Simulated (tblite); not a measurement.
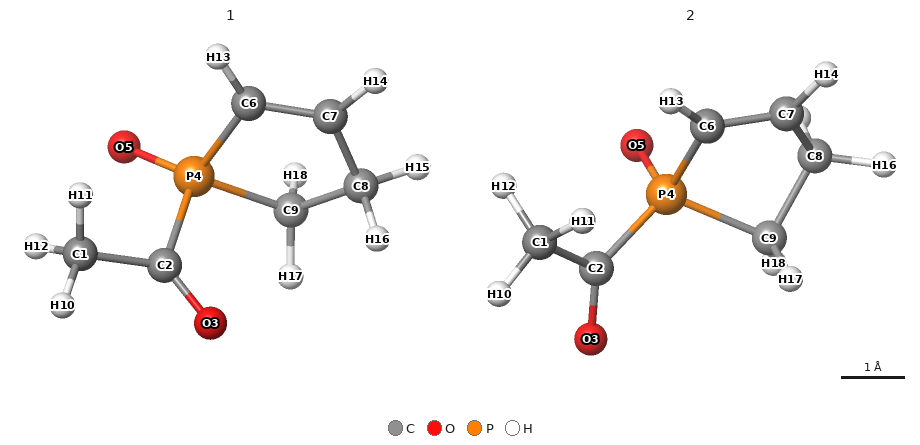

Two geometries of C6H9O2P, drawn at one scale. One is the start of a relaxation, the other its converged end. Style: ball-and-stick. Shown from a free direction.

Method: GFN2-xTB geometry optimisation, gas phase in tblite 0.8.0. 

### Which geometry has the lower energy?

Structure 1 is the relaxed one. The largest moves after the best rigid fit, 1.72 Å, are those of O3 and H16. Largest moves by element: O 1.72 Å, H 1.70 Å, C 0.71 Å, P 0.35 Å. Near-neighbour distances that change, for instance: C2–P4 1.754 → 1.883 Å, C7–C8 1.452 → 1.499 Å, P4–O5 1.509 → 1.470 Å, C1–H12 1.128 → 1.090 Å. Bond angles that change, for instance: O5–P4–C9 108.1° → 119.3°, P4–C9–C8 94.4° → 105.4°, H17–C9–H18 117.0° → 108.6°. Groups turn about C8–C9 by about 75°, P4–C9 by about 70°, C2–P4 by about 55°. The energy falls by 0.797 eV in 161 geometry steps.

The GFN2-xTB geometry optimisation behind this (18 atoms in its input) took 1.3 s of wall time on one thread of Arm Neoverse V1, with a peak memory of 0.18 GiB. The host was shared with other jobs.
